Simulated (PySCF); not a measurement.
```yaml
atoms:
  - { symbol: Li, position_ang: [0.0000, 0.0000, -1.2365] }
  - { symbol: N, position_ang: [0.0000, 0.0000, 0.6195] }
```

These are results of PySCF 2.14.0, PBE0/cc-pVTZ(-PP), non-relativistic Hamiltonian with scalar-relativistic core potentials where named, at a bond length of 1.856 Å, not measurements.

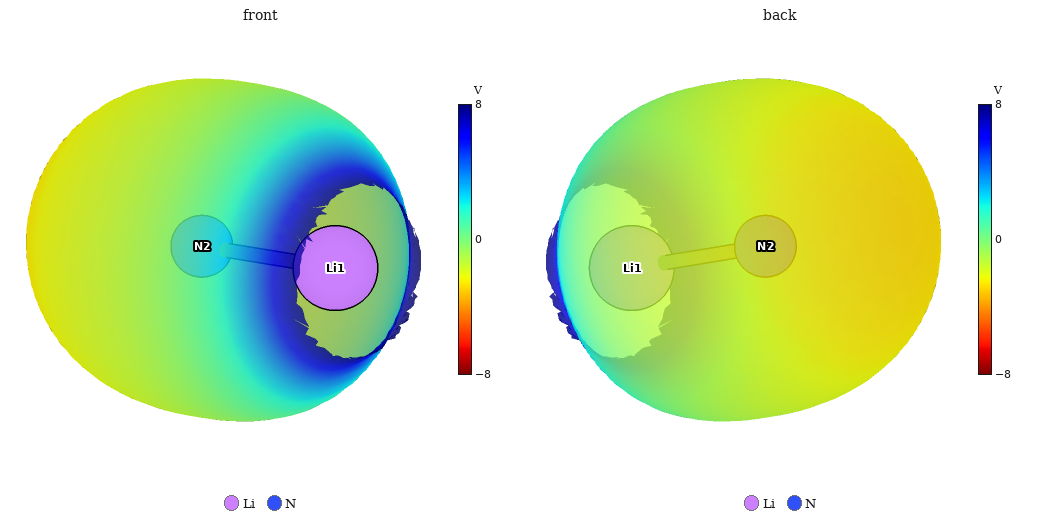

LiN (triplet). The molecular electrostatic potential painted on the density surface at 0.002 e/bohr³, seen from the front and from behind; red is negative and blue positive.

Question: Which sites attract a positive test charge, and which a negative one?

Answer: A positive charge is drawn to the negative regions and a negative charge to the positive ones. The most negative region (about −3.0 V) lies over N2, the most positive (about +7.7 V) over Li1. N2 is a likely acceptor of a hydrogen bond.
